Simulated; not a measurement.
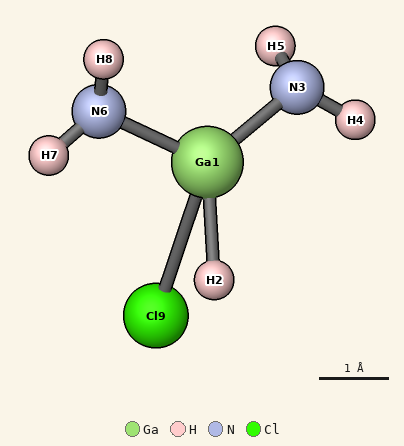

Figure 1. The starting structure (ball-and-stick view, seen at a tilt; atoms are numbered from 1 in the order of the input). Sticks mark near contacts. Bond lengths as drawn: Cl–Ga 2.72 Å, Ga–H 1.73 Å, Ga–N 1.85 Å and H–N 1.03 Å.

Molecular dynamics of GaN₂H₅Cl (part 1 of 5)

The run: molecular dynamics of GaN₂H₅Cl, multiplicity 2. Method and program: UKS PBE/def2-SVP.

It belongs to a series of runs on one base structure; here: dynamics from the highest image of the converged band. Figures and captions count atoms from 1; the log counts them from 0 in places.

Input:
```yaml
crystal:
  periodic: [false, false, false]
  atoms:
    - { symbol: Ga, position_ang: [0.037137, 0.25254, 0.047595] }
    - { symbol: H, position_ang: [0.028892, 0.182412, 1.779345] }
    - { symbol: "N", position_ang: [1.58481, 0.408888, -0.954846] }
    - { symbol: H, position_ang: [2.44568, 0.556901, -0.417454] }
    - { symbol: H, position_ang: [1.744743, -0.371407, -1.604365] }
    - { symbol: "N", position_ang: [-1.574079, -0.036492, -0.815058] }
    - { symbol: H, position_ang: [-2.392815, -0.207025, -0.222034] }
    - { symbol: H, position_ang: [-1.826327, 0.629023, -1.554359] }
    - { symbol: Cl, position_ang: [-0.048037, -1.414842, 2.201175] }
magnetization:
  spin_polarized: true
  initial_magnetization: 1
basis:
  gaussian: { orbitals: def2-SVP }
hamiltonian:
  xc: pbe
md:
  timestep: 0.5
  n_steps: 200
  ensemble: nve
  temperature: 100.0
  initial_velocities: maxwell_boltzmann
  seed: 7955
```

Command:
```bash
dft run input.yaml --threads 4 --pin off --max-ram 5120MiB --backend cpu --events-out ev --progress --plain --runs-dir out
```

Output:
```
Engine: dft, aarch64-unknown-linux-gnu
Functional definition: PBE
  parameter kappa = 0.804
  parameter beta = 0.06672455060314922
  exchange = pbe_x(kappa = kappa, mu = beta*pi^2/3)
  correlation = pbe_c(beta = beta)
1184 factors; their error is unknown
mean field evaluation 1: about -67915.1452 eV, gradient 6.6e1 eV
mean field evaluation 2: about -67807.6431 eV, gradient 1.4e2 eV
mean field evaluation 4: about -67929.9807 eV, gradient 1.9e1 eV
mean field evaluation 8: about -67932.3814 eV, gradient 2.9e-1 eV
mean field evaluation 16: about -67932.3223 eV, gradient 1.3e-3 eV
mean field -67932.32226153 eV, -2496.4667969295 hartree, gradient 4.6e-5 eV, S^2 0.751614; 1 other end points of the search recorded, 0 dependent functions left out
the calculation of the forces begins
reference -67932.32230160 eV, -2496.4667984018 hartree; 34, 33 occupied and 69, 70 virtual orbitals, 1184 factors
md step     0: t =     0.00 fs  T =   100.0 K  F+E_penalty+E_count = -67932.32226153 eV  E_kin = 0.090482 eV  conserved = -67932.23177953 eV  (46 SCF iters)
these checks for a lower state are left out or cut short: starts, cluster_reference, orbital_swaps, neighbouring_geometries, increment
1184 factors; their error is unknown
mean field evaluation 32: about -67932.3191 eV, gradient 1.9e-5 eV
mean field -67932.31909467 eV, -2496.4666805493 hartree, gradient 1.9e-5 eV, S^2 0.751621; 0 other end points of the search recorded, 0 dependent functions left out
the calculation of the forces begins
reference -67932.31913476 eV, -2496.4666820228 hartree; 34, 33 occupied and 69, 70 virtual orbitals, 1184 factors
md step     1: t =     0.50 fs  T =    96.6 K  F+E_penalty+E_count = -67932.31909467 eV  E_kin = 0.087418 eV  conserved = -67932.23167645 eV  (34 SCF iters)
[... from here on the SCF iterations and repeated set-up lines of each step are left out, up to the last step ...]
md step     2: t =     1.00 fs  T =    87.9 K  F+E_penalty+E_count = -67932.31102440 eV  E_kin = 0.079565 eV  conserved = -67932.23145901 eV  (34 SCF iters)
md step     3: t =     1.50 fs  T =    77.5 K  F+E_penalty+E_count = -67932.30137631 eV  E_kin = 0.070157 eV  conserved = -67932.23121945 eV  (34 SCF iters)
md step     4: t =     2.00 fs  T =    69.4 K  F+E_penalty+E_count = -67932.29386617 eV  E_kin = 0.062820 eV  conserved = -67932.23104666 eV  (34 SCF iters)
md step     5: t =     2.50 fs  T =    66.5 K  F+E_penalty+E_count = -67932.29119421 eV  E_kin = 0.060195 eV  conserved = -67932.23099909 eV  (28 SCF iters)
md step     6: t =     3.00 fs  T =    69.7 K  F+E_penalty+E_count = -67932.29411090 eV  E_kin = 0.063021 eV  conserved = -67932.23108979 eV  (29 SCF iters)
md step     7: t =     3.50 fs  T =    77.3 K  F+E_penalty+E_count = -67932.30120214 eV  E_kin = 0.069917 eV  conserved = -67932.23128553 eV  (34 SCF iters)
md step     8: t =     4.00 fs  T =    86.1 K  F+E_penalty+E_count = -67932.30941441 eV  E_kin = 0.077897 eV  conserved = -67932.23151760 eV  (34 SCF iters)
md step     9: t =     4.50 fs  T =    92.2 K  F+E_penalty+E_count = -67932.31514862 eV  E_kin = 0.083448 eV  conserved = -67932.23170057 eV  (34 SCF iters)
md step    10: t =     5.00 fs  T =    92.7 K  F+E_penalty+E_count = -67932.31561312 eV  E_kin = 0.083856 eV  conserved = -67932.23175752 eV  (34 SCF iters)
md step    11: t =     5.50 fs  T =    86.6 K  F+E_penalty+E_count = -67932.31001986 eV  E_kin = 0.078370 eV  conserved = -67932.23165031 eV  (33 SCF iters)
md step    12: t =     6.00 fs  T =    76.0 K  F+E_penalty+E_count = -67932.30013770 eV  E_kin = 0.068729 eV  conserved = -67932.23140879 eV  (33 SCF iters)
md step    13: t =     6.50 fs  T =    64.8 K  F+E_penalty+E_count = -67932.28978244 eV  E_kin = 0.058647 eV  conserved = -67932.23113507 eV  (33 SCF iters)
md step    14: t =     7.00 fs  T =    57.7 K  F+E_penalty+E_count = -67932.28321380 eV  E_kin = 0.052250 eV  conserved = -67932.23096386 eV  (29 SCF iters)
md step    15: t =     7.50 fs  T =    57.6 K  F+E_penalty+E_count = -67932.28307449 eV  E_kin = 0.052087 eV  conserved = -67932.23098704 eV  (27 SCF iters)
md step    16: t =     8.00 fs  T =    63.9 K  F+E_penalty+E_count = -67932.28900427 eV  E_kin = 0.057811 eV  conserved = -67932.23119339 eV  (28 SCF iters)
md step    17: t =     8.50 fs  T =    73.3 K  F+E_penalty+E_count = -67932.29781216 eV  E_kin = 0.066338 eV  conserved = -67932.23147450 eV  (34 SCF iters)
md step    18: t =     9.00 fs  T =    81.1 K  F+E_penalty+E_count = -67932.30511819 eV  E_kin = 0.073425 eV  conserved = -67932.23169274 eV  (34 SCF iters)
md step    19: t =     9.50 fs  T =    83.7 K  F+E_penalty+E_count = -67932.30746313 eV  E_kin = 0.075707 eV  conserved = -67932.23175629 eV  (34 SCF iters)
md step    20: t =    10.00 fs  T =    79.7 K  F+E_penalty+E_count = -67932.30375448 eV  E_kin = 0.072101 eV  conserved = -67932.23165331 eV  (34 SCF iters)
md step    21: t =    10.50 fs  T =    70.8 K  F+E_penalty+E_count = -67932.29549674 eV  E_kin = 0.064056 eV  conserved = -67932.23144028 eV  (34 SCF iters)
md step    22: t =    11.00 fs  T =    60.5 K  F+E_penalty+E_count = -67932.28594662 eV  E_kin = 0.054739 eV  conserved = -67932.23120725 eV  (35 SCF iters)
md step    23: t =    11.50 fs  T =    52.7 K  F+E_penalty+E_count = -67932.27871766 eV  E_kin = 0.047677 eV  conserved = -67932.23104042 eV  (28 SCF iters)
md step    24: t =    12.00 fs  T =    50.2 K  F+E_penalty+E_count = -67932.27641574 eV  E_kin = 0.045420 eV  conserved = -67932.23099571 eV  (28 SCF iters)
md step    25: t =    12.50 fs  T =    53.8 K  F+E_penalty+E_count = -67932.27974628 eV  E_kin = 0.048662 eV  conserved = -67932.23108431 eV  (28 SCF iters)
md step    26: t =    13.00 fs  T =    61.9 K  F+E_penalty+E_count = -67932.28732657 eV  E_kin = 0.056053 eV  conserved = -67932.23127329 eV  (34 SCF iters)
md step    27: t =    13.50 fs  T =    71.5 K  F+E_penalty+E_count = -67932.29620744 eV  E_kin = 0.064711 eV  conserved = -67932.23149629 eV  (33 SCF iters)
md step    28: t =    14.00 fs  T =    78.8 K  F+E_penalty+E_count = -67932.30292850 eV  E_kin = 0.071256 eV  conserved = -67932.23167212 eV  (34 SCF iters)
md step    29: t =    14.50 fs  T =    80.8 K  F+E_penalty+E_count = -67932.30480461 eV  E_kin = 0.073076 eV  conserved = -67932.23172823 eV  (35 SCF iters)
md step    30: t =    15.00 fs  T =    76.7 K  F+E_penalty+E_count = -67932.30105409 eV  E_kin = 0.069425 eV  conserved = -67932.23162890 eV  (33 SCF iters)
md step    31: t =    15.50 fs  T =    68.4 K  F+E_penalty+E_count = -67932.29331933 eV  E_kin = 0.061917 eV  conserved = -67932.23140185 eV  (33 SCF iters)
md step    32: t =    16.00 fs  T =    59.7 K  F+E_penalty+E_count = -67932.28519409 eV  E_kin = 0.054052 eV  conserved = -67932.23114209 eV  (33 SCF iters)
md step    33: t =    16.50 fs  T =    55.0 K  F+E_penalty+E_count = -67932.28072726 eV  E_kin = 0.049751 eV  conserved = -67932.23097639 eV  (34 SCF iters)
md step    34: t =    17.00 fs  T =    56.9 K  F+E_penalty+E_count = -67932.28248059 eV  E_kin = 0.051487 eV  conserved = -67932.23099333 eV  (34 SCF iters)
md step    35: t =    17.50 fs  T =    65.2 K  F+E_penalty+E_count = -67932.29018989 eV  E_kin = 0.059004 eV  conserved = -67932.23118636 eV  (34 SCF iters)
md step    36: t =    18.00 fs  T =    76.7 K  F+E_penalty+E_count = -67932.30087084 eV  E_kin = 0.069415 eV  conserved = -67932.23145587 eV  (33 SCF iters)
md step    37: t =    18.50 fs  T =    86.9 K  F+E_penalty+E_count = -67932.31032812 eV  E_kin = 0.078657 eV  conserved = -67932.23167141 eV  (34 SCF iters)
md step    38: t =    19.00 fs  T =    92.2 K  F+E_penalty+E_count = -67932.31515461 eV  E_kin = 0.083412 eV  conserved = -67932.23174281 eV  (34 SCF iters)
md step    39: t =    19.50 fs  T =    91.2 K  F+E_penalty+E_count = -67932.31414844 eV  E_kin = 0.082493 eV  conserved = -67932.23165498 eV  (35 SCF iters)
md step    40: t =    20.00 fs  T =    85.2 K  F+E_penalty+E_count = -67932.30859148 eV  E_kin = 0.077133 eV  conserved = -67932.23145852 eV  (34 SCF iters)
md step    41: t =    20.50 fs  T =    77.6 K  F+E_penalty+E_count = -67932.30149113 eV  E_kin = 0.070253 eV  conserved = -67932.23123828 eV  (35 SCF iters)
md step    42: t =    21.00 fs  T =    72.0 K  F+E_penalty+E_count = -67932.29626618 eV  E_kin = 0.065189 eV  conserved = -67932.23107755 eV  (34 SCF iters)
md step    43: t =    21.50 fs  T =    71.2 K  F+E_penalty+E_count = -67932.29543347 eV  E_kin = 0.064402 eV  conserved = -67932.23103128 eV  (35 SCF iters)
md step    44: t =    22.00 fs  T =    75.8 K  F+E_penalty+E_count = -67932.29973002 eV  E_kin = 0.068618 eV  conserved = -67932.23111223 eV  (35 SCF iters)
md step    45: t =    22.50 fs  T =    84.7 K  F+E_penalty+E_count = -67932.30790269 eV  E_kin = 0.076612 eV  conserved = -67932.23129032 eV  (35 SCF iters)
md step    46: t =    23.00 fs  T =    94.7 K  F+E_penalty+E_count = -67932.31717959 eV  E_kin = 0.085676 eV  conserved = -67932.23150366 eV  (34 SCF iters)
md step    47: t =    23.50 fs  T =   102.3 K  F+E_penalty+E_count = -67932.32425548 eV  E_kin = 0.092580 eV  conserved = -67932.23167553 eV  (34 SCF iters)
md step    48: t =    24.00 fs  T =   104.7 K  F+E_penalty+E_count = -67932.32650868 eV  E_kin = 0.094772 eV  conserved = -67932.23173660 eV  (35 SCF iters)
md step    49: t =    24.50 fs  T =   101.1 K  F+E_penalty+E_count = -67932.32308414 eV  E_kin = 0.091434 eV  conserved = -67932.23165008 eV  (34 SCF iters)
md step    50: t =    25.00 fs  T =    92.8 K  F+E_penalty+E_count = -67932.31542792 eV  E_kin = 0.083989 eV  conserved = -67932.23143861 eV  (35 SCF iters)
md step    51: t =    25.50 fs  T =    83.7 K  F+E_penalty+E_count = -67932.30689901 eV  E_kin = 0.075711 eV  conserved = -67932.23118827 eV  (34 SCF iters)
md step    52: t =    26.00 fs  T =    77.8 K  F+E_penalty+E_count = -67932.30140973 eV  E_kin = 0.070392 eV  conserved = -67932.23101813 eV  (34 SCF iters)
md step    53: t =    26.50 fs  T =    78.0 K  F+E_penalty+E_count = -67932.30159819 eV  E_kin = 0.070582 eV  conserved = -67932.23101596 eV  (34 SCF iters)
md step    54: t =    27.00 fs  T =    84.3 K  F+E_penalty+E_count = -67932.30750233 eV  E_kin = 0.076320 eV  conserved = -67932.23118220 eV  (33 SCF iters)
md step    55: t =    27.50 fs  T =    94.1 K  F+E_penalty+E_count = -67932.31655679 eV  E_kin = 0.085128 eV  conserved = -67932.23142854 eV  (34 SCF iters)
md step    56: t =    28.00 fs  T =   103.1 K  F+E_penalty+E_count = -67932.32493196 eV  E_kin = 0.093299 eV  conserved = -67932.23163313 eV  (33 SCF iters)
md step    57: t =    28.50 fs  T =   108.0 K  F+E_penalty+E_count = -67932.32940008 eV  E_kin = 0.097692 eV  conserved = -67932.23170796 eV  (33 SCF iters)
md step    58: t =    29.00 fs  T =   107.3 K  F+E_penalty+E_count = -67932.32871432 eV  E_kin = 0.097080 eV  conserved = -67932.23163407 eV  (34 SCF iters)
md step    59: t =    29.50 fs  T =   102.2 K  F+E_penalty+E_count = -67932.32394079 eV  E_kin = 0.092485 eV  conserved = -67932.23145601 eV  (33 SCF iters)
md step    60: t =    30.00 fs  T =    95.6 K  F+E_penalty+E_count = -67932.31779758 eV  E_kin = 0.086545 eV  conserved = -67932.23125221 eV  (33 SCF iters)
md step    61: t =    30.50 fs  T =    91.0 K  F+E_penalty+E_count = -67932.31343950 eV  E_kin = 0.082338 eV  conserved = -67932.23110153 eV  (28 SCF iters)
md step    62: t =    31.00 fs  T =    90.8 K  F+E_penalty+E_count = -67932.31321416 eV  E_kin = 0.082157 eV  conserved = -67932.23105728 eV  (28 SCF iters)
md step    63: t =    31.50 fs  T =    95.8 K  F+E_penalty+E_count = -67932.31781574 eV  E_kin = 0.086684 eV  conserved = -67932.23113216 eV  (27 SCF iters)
md step    64: t =    32.00 fs  T =   104.7 K  F+E_penalty+E_count = -67932.32607374 eV  E_kin = 0.094775 eV  conserved = -67932.23129834 eV  (33 SCF iters)
md step    65: t =    32.50 fs  T =   114.8 K  F+E_penalty+E_count = -67932.33539073 eV  E_kin = 0.103893 eV  conserved = -67932.23149763 eV  (33 SCF iters)
md step    66: t =    33.00 fs  T =   122.7 K  F+E_penalty+E_count = -67932.34266640 eV  E_kin = 0.111008 eV  conserved = -67932.23165852 eV  (34 SCF iters)
md step    67: t =    33.50 fs  T =   125.7 K  F+E_penalty+E_count = -67932.34543171 eV  E_kin = 0.113715 eV  conserved = -67932.23171687 eV  (33 SCF iters)
md step    68: t =    34.00 fs  T =   122.9 K  F+E_penalty+E_count = -67932.34285059 eV  E_kin = 0.111211 eV  conserved = -67932.23163963 eV  (33 SCF iters)
md step    69: t =    34.50 fs  T =   115.8 K  F+E_penalty+E_count = -67932.33620804 eV  E_kin = 0.104761 eV  conserved = -67932.23144698 eV  (33 SCF iters)
md step    70: t =    35.00 fs  T =   107.6 K  F+E_penalty+E_count = -67932.32855868 eV  E_kin = 0.097342 eV  conserved = -67932.23121712 eV  (35 SCF iters)
md step    71: t =    35.50 fs  T =   102.2 K  F+E_penalty+E_count = -67932.32349344 eV  E_kin = 0.092436 eV  conserved = -67932.23105785 eV  (35 SCF iters)
md step    72: t =    36.00 fs  T =   102.2 K  F+E_penalty+E_count = -67932.32348262 eV  E_kin = 0.092434 eV  conserved = -67932.23104912 eV  (28 SCF iters)
md step    73: t =    36.50 fs  T =   107.7 K  F+E_penalty+E_count = -67932.32866233 eV  E_kin = 0.097468 eV  conserved = -67932.23119389 eV  (28 SCF iters)
md step    74: t =    37.00 fs  T =   116.5 K  F+E_penalty+E_count = -67932.33679983 eV  E_kin = 0.105386 eV  conserved = -67932.23141400 eV  (33 SCF iters)
md step    75: t =    37.50 fs  T =   124.7 K  F+E_penalty+E_count = -67932.34447589 eV  E_kin = 0.112876 eV  conserved = -67932.23159972 eV  (34 SCF iters)
md step    76: t =    38.00 fs  T =   129.4 K  F+E_penalty+E_count = -67932.34876546 eV  E_kin = 0.117096 eV  conserved = -67932.23166969 eV  (34 SCF iters)
md step    77: t =    38.50 fs  T =   129.2 K  F+E_penalty+E_count = -67932.34851007 eV  E_kin = 0.116906 eV  conserved = -67932.23160429 eV  (34 SCF iters)
md step    78: t =    39.00 fs  T =   125.1 K  F+E_penalty+E_count = -67932.34465667 eV  E_kin = 0.113215 eV  conserved = -67932.23144185 eV  (34 SCF iters)
md step    79: t =    39.50 fs  T =   119.8 K  F+E_penalty+E_count = -67932.33968704 eV  E_kin = 0.108434 eV  conserved = -67932.23125347 eV  (34 SCF iters)
md step    80: t =    40.00 fs  T =   116.5 K  F+E_penalty+E_count = -67932.33651619 eV  E_kin = 0.105403 eV  conserved = -67932.23111280 eV  (35 SCF iters)
md step    81: t =    40.50 fs  T =   117.4 K  F+E_penalty+E_count = -67932.33733880 eV  E_kin = 0.106269 eV  conserved = -67932.23106936 eV  (28 SCF iters)
md step    82: t =    41.00 fs  T =   123.4 K  F+E_penalty+E_count = -67932.34283498 eV  E_kin = 0.111699 eV  conserved = -67932.23113628 eV  (34 SCF iters)
md step    83: t =    41.50 fs  T =   133.4 K  F+E_penalty+E_count = -67932.35195819 eV  E_kin = 0.120670 eV  conserved = -67932.23128863 eV  (35 SCF iters)
md step    84: t =    42.00 fs  T =   144.6 K  F+E_penalty+E_count = -67932.36232653 eV  E_kin = 0.130853 eV  conserved = -67932.23147366 eV  (34 SCF iters)
md step    85: t =    42.50 fs  T =   154.1 K  F+E_penalty+E_count = -67932.37106002 eV  E_kin = 0.139434 eV  conserved = -67932.23162646 eV  (34 SCF iters)
md step    86: t =    43.00 fs  T =   159.3 K  F+E_penalty+E_count = -67932.37580820 eV  E_kin = 0.144119 eV  conserved = -67932.23168933 eV  (34 SCF iters)
md step    87: t =    43.50 fs  T =   159.2 K  F+E_penalty+E_count = -67932.37565546 eV  E_kin = 0.144023 eV  conserved = -67932.23163205 eV  (34 SCF iters)
md step    88: t =    44.00 fs  T =   154.8 K  F+E_penalty+E_count = -67932.37156910 eV  E_kin = 0.140098 eV  conserved = -67932.23147116 eV  (34 SCF iters)
md step    89: t =    44.50 fs  T =   149.0 K  F+E_penalty+E_count = -67932.36610743 eV  E_kin = 0.134833 eV  conserved = -67932.23127415 eV  (33 SCF iters)
md step    90: t =    45.00 fs  T =   145.0 K  F+E_penalty+E_count = -67932.36235522 eV  E_kin = 0.131221 eV  conserved = -67932.23113431 eV  (34 SCF iters)
md step    91: t =    45.50 fs  T =   145.2 K  F+E_penalty+E_count = -67932.36248915 eV  E_kin = 0.131368 eV  conserved = -67932.23112133 eV  (34 SCF iters)
md step    92: t =    46.00 fs  T =   149.7 K  F+E_penalty+E_count = -67932.36672151 eV  E_kin = 0.135483 eV  conserved = -67932.23123810 eV  (32 SCF iters)
md step    93: t =    46.50 fs  T =   156.8 K  F+E_penalty+E_count = -67932.37325779 eV  E_kin = 0.141839 eV  conserved = -67932.23141883 eV  (33 SCF iters)
md step    94: t =    47.00 fs  T =   163.3 K  F+E_penalty+E_count = -67932.37929396 eV  E_kin = 0.147723 eV  conserved = -67932.23157063 eV  (33 SCF iters)
md step    95: t =    47.50 fs  T =   166.7 K  F+E_penalty+E_count = -67932.38243923 eV  E_kin = 0.150814 eV  conserved = -67932.23162518 eV  (33 SCF iters)
md step    96: t =    48.00 fs  T =   166.0 K  F+E_penalty+E_count = -67932.38178628 eV  E_kin = 0.150220 eV  conserved = -67932.23156660 eV  (32 SCF iters)
md step    97: t =    48.50 fs  T =   162.2 K  F+E_penalty+E_count = -67932.37818548 eV  E_kin = 0.146757 eV  conserved = -67932.23142832 eV  (33 SCF iters)
md step    98: t =    49.00 fs  T =   157.5 K  F+E_penalty+E_count = -67932.37374665 eV  E_kin = 0.142475 eV  conserved = -67932.23127141 eV  (32 SCF iters)
md step    99: t =    49.50 fs  T =   154.4 K  F+E_penalty+E_count = -67932.37089333 eV  E_kin = 0.139735 eV  conserved = -67932.23115844 eV  (33 SCF iters)
md step   100: t =    50.00 fs  T =   155.0 K  F+E_penalty+E_count = -67932.37138251 eV  E_kin = 0.140252 eV  conserved = -67932.23113073 eV  (33 SCF iters)
md step   101: t =    50.50 fs  T =   159.6 K  F+E_penalty+E_count = -67932.37564647 eV  E_kin = 0.144450 eV  conserved = -67932.23119663 eV  (33 SCF iters)
md step   102: t =    51.00 fs  T =   167.2 K  F+E_penalty+E_count = -67932.38265442 eV  E_kin = 0.151323 eV  conserved = -67932.23133128 eV  (32 SCF iters)
md step   103: t =    51.50 fs  T =   175.5 K  F+E_penalty+E_count = -67932.39030131 eV  E_kin = 0.158815 eV  conserved = -67932.23148662 eV  (33 SCF iters)
md step   104: t =    52.00 fs  T =   181.9 K  F+E_penalty+E_count = -67932.39616789 eV  E_kin = 0.164561 eV  conserved = -67932.23160668 eV  (33 SCF iters)
md step   105: t =    52.50 fs  T =   184.3 K  F+E_penalty+E_count = -67932.39840609 eV  E_kin = 0.166761 eV  conserved = -67932.23164476 eV  (32 SCF iters)
md step   106: t =    53.00 fs  T =   182.2 K  F+E_penalty+E_count = -67932.39646821 eV  E_kin = 0.164887 eV  conserved = -67932.23158094 eV  (32 SCF iters)
md step   107: t =    53.50 fs  T =   176.8 K  F+E_penalty+E_count = -67932.39140073 eV  E_kin = 0.159965 eV  conserved = -67932.23143578 eV  (33 SCF iters)
md step   108: t =    54.00 fs  T =   170.5 K  F+E_penalty+E_count = -67932.38550276 eV  E_kin = 0.154234 eV  conserved = -67932.23126908 eV  (32 SCF iters)
md step   109: t =    54.50 fs  T =   166.0 K  F+E_penalty+E_count = -67932.38138214 eV  E_kin = 0.150225 eV  conserved = -67932.23115729 eV  (33 SCF iters)
md step   110: t =    55.00 fs  T =   165.4 K  F+E_penalty+E_count = -67932.38078108 eV  E_kin = 0.149628 eV  conserved = -67932.23115267 eV  (33 SCF iters)
md step   111: t =    55.50 fs  T =   168.6 K  F+E_penalty+E_count = -67932.38378167 eV  E_kin = 0.152530 eV  conserved = -67932.23125207 eV  (32 SCF iters)
md step   112: t =    56.00 fs  T =   174.0 K  F+E_penalty+E_count = -67932.38885365 eV  E_kin = 0.157454 eV  conserved = -67932.23139940 eV  (34 SCF iters)
md step   113: t =    56.50 fs  T =   179.2 K  F+E_penalty+E_count = -67932.39370505 eV  E_kin = 0.162184 eV  conserved = -67932.23152069 eV  (33 SCF iters)
```

A run of the PBE/def2-SVP dynamics calculation behind this (9 atoms in its input) took 5.2 min of wall time on 4 threads of Arm Neoverse V1, with a peak memory of 0.19 GiB. The host was shared with other jobs. The program was a development build.
